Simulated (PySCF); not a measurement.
C₄H₁₁BO₂

```tsv
atom	x (Å)	y (Å)	z (Å)
C	-3.1316	0.5255	0.8460
O	-1.7942	0.2576	0.5144
B	-1.3390	-0.9715	0.2024
C	0.1712	-1.1592	-0.1677
C	1.0206	0.0891	-0.1725
O	2.3337	-0.2386	-0.5331
C	3.1867	0.8582	-0.5557
H	-3.7506	-0.3863	0.8063
H	-3.5405	1.2680	0.1433
H	-3.1807	0.9493	1.8609
H	-2.1177	-1.9093	0.2128
H	0.2233	-1.6480	-1.1590
H	0.6087	-1.9073	0.5199
H	1.0022	0.5722	0.8269
H	0.6016	0.8367	-0.8787
H	4.1840	0.5111	-0.8625
H	3.2758	1.3409	0.4394
H	2.8514	1.6351	-1.2733
```

Geometry: PBE0-D3(BJ)/def2-SVP.

The calculation used PySCF 2.14.0, B3LYP/def2-SVPD, SCF density, gas phase.

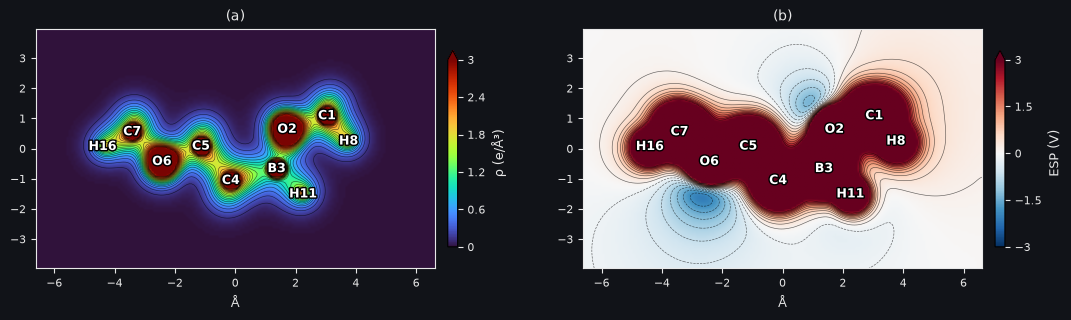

Figure 1. (a) total electron density; (b) molecular electrostatic potential on the plane of atoms O2, C1 and H8.

Q: What do the fields say about this system?

A: The plane passes through C, O, B and H nuclei. B–O (1.35 Å): ρ is about 2.2 e/Å³ halfway. C–O (1.39 Å): ρ is about 2.2 e/Å³ halfway, with its minimum of 1.8 e/Å³ about 0.5 Å from C. C–C (1.51 Å): the density is about 1.7 e/Å³ at the midpoint. C–B (1.57 Å): ρ is about 1.4 e/Å³ halfway. C–H (1.10 Å): ρ at the midpoint is about 2 e/Å³. In this plane, outside the dense part of the molecule, the potential is most negative (−2.1 V) near O6.

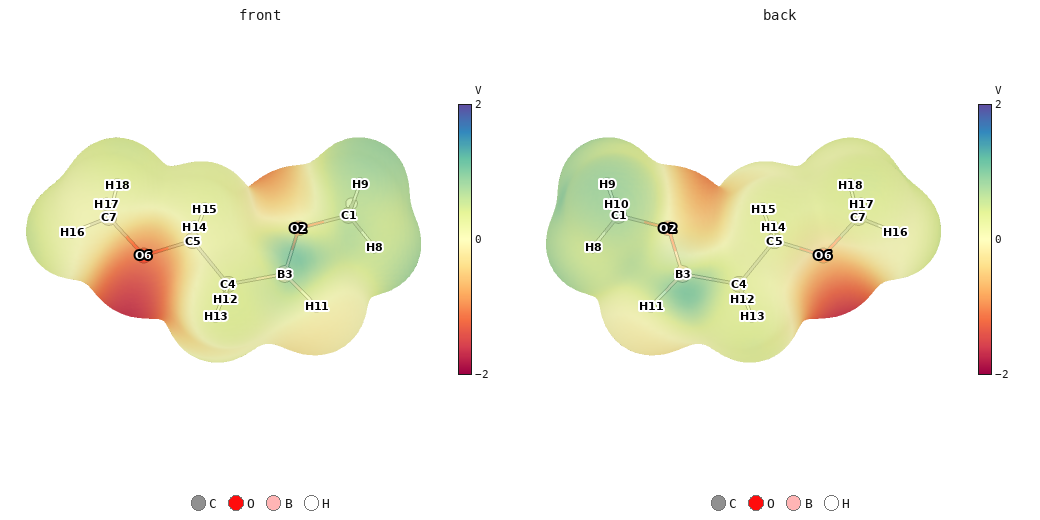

Figure 2. The electrostatic potential painted on the density surface at 0.002 e/bohr³, seen from the front and from behind; the colour scale runs from red (negative) to blue (positive).

Q: Describe the electrostatic potential map.

A: The most negative region (about −1.6 V) lies over O6, the most positive (about +1.0 V) over B3. O6 is a likely acceptor of a hydrogen bond.

Cost: the TDDFT B3LYP/def2-SVPD run behind this (18 atoms in its input) took 2.2 min of wall time on one thread of Arm Neoverse V2, with a peak memory of 1.1 GiB. The host was shared with other jobs, which can slow a run.
